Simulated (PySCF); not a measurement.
C₈H₁₂ (SMILES CC(C)[C-]1[CH]C=CC1) (charge −1, doublet)

```xyz
20

C     1.5265   -1.2672   -0.8814
C     1.1257    0.1439   -0.3998
C     1.9367    0.4691    0.8717
C    -0.3425    0.2875   -0.1980
C    -1.2008    1.1450   -0.8918
C    -2.5097    0.9845   -0.4279
C    -2.5336    0.0229    0.5730
C    -1.1485   -0.4997    0.7980
H     1.2581   -2.0035   -0.1267
H     2.6017   -1.3396   -1.0677
H     0.9951   -1.5113   -1.7992
H     1.4305    0.8586   -1.1791
H     3.0130    0.4096    0.6880
H     1.6956    1.4726    1.2168
H     1.6826   -0.2337    1.6627
H    -0.8886    1.8309   -1.6720
H    -3.3751    1.5287   -0.7929
H    -3.3964   -0.3234    1.1272
H    -1.0746   -1.6080    0.6418
H    -0.8008   -0.3560    1.8543
```

Geometry: GFN2-xTB.

Level of theory: UKS B3LYP, pcH-1 on C H, non-relativistic, mean-field spin-orbit, GIAO in PySCF.

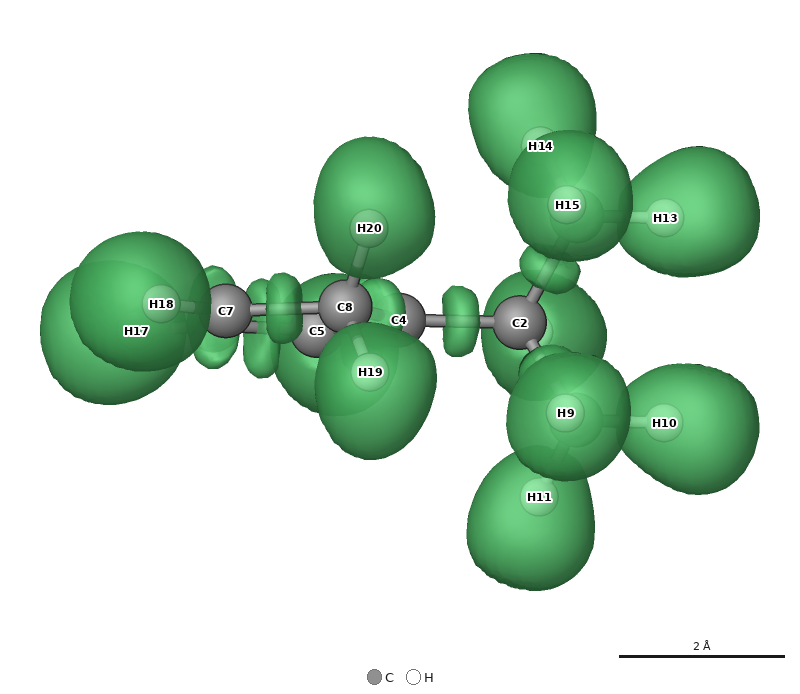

Figure 1. Isosurface of the ELF at 0.85 (green), seen from one side. Only the valence region is drawn (cores and ρ < 0.01 e/Å³ removed).

**What do the ELF domains correspond to?**

At this value the surface marks out eight regions between bonded C–C atoms (shared pairs) and twelve regions around hydrogen nuclei.


C–C (1.39 Å): the ELF peaks at about 0.95 between the atoms; localised, covalent bonding. C–H (1.08 Å): the ELF climbs to about 1 towards the hydrogen, as it does in any bond to H (a covalent bond by its length).

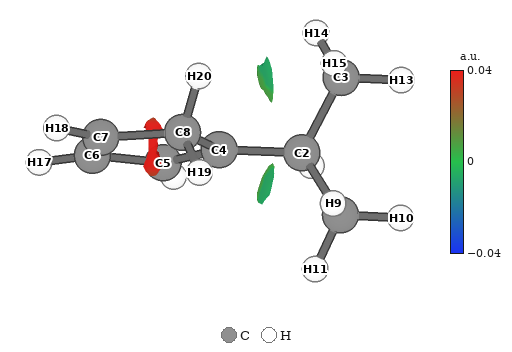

Figure 2. Non-covalent interaction (NCI) plot: the surface where the reduced density gradient is 0.5, for densities under 0.05 a.u., coloured by sign(λ₂)ρ; seen from one side.

**Which non-covalent interactions does the plot reveal?**

- Between H19 and C8 on one side and H9 and C1 on the other: a weak contact, attractive (blue-green) on one side and crowded (olive to red) on the other
- Between H15 and C3 on one side and H20 and C8 on the other: a weak contact, attractive (blue-green) on one side and crowded (olive to red) on the other
- Inside the ring or cage of C4, C5, C6, C7 and C8: steric crowding (red)

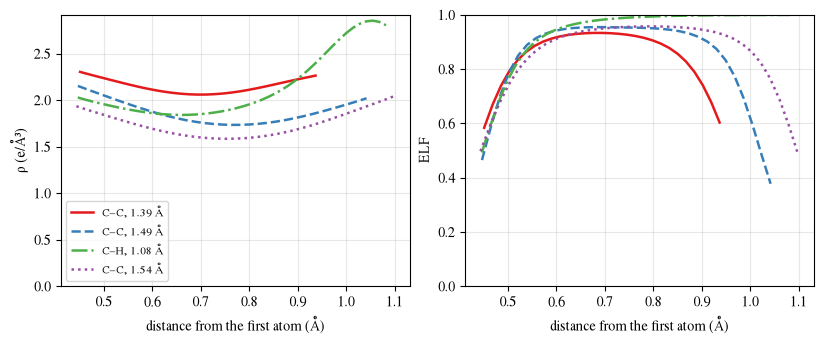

Figure 3. Total electron density and electron localisation function along straight lines between neighbouring atoms. The curves leave out the atomic cores.

**What kind of bonding do the profiles show?**

C–C (1.39 Å): ρ at the midpoint is about 2.1 e/Å³; the ELF peaks at about 0.95 between the atoms: a covalent bond.
C–C (1.49 Å): ρ is about 1.7 e/Å³ halfway; the ELF peaks at about 0.95 between the atoms (a shared electron pair).
C–H (1.08 Å): ρ is about 1.9 e/Å³ halfway; the ELF climbs to about 1 towards the hydrogen; an ordinary covalent bond to hydrogen.
C–C (1.54 Å): ρ is about 1.6 e/Å³ halfway; the ELF peaks at about 0.95 between the atoms: localised, covalent bonding.

Run time: the PySCF run behind this (20 atoms in its input) took 87 s of wall time on one thread of Arm Neoverse V2, with a peak memory of 0.99 GiB. The host was shared, so the time is rough.
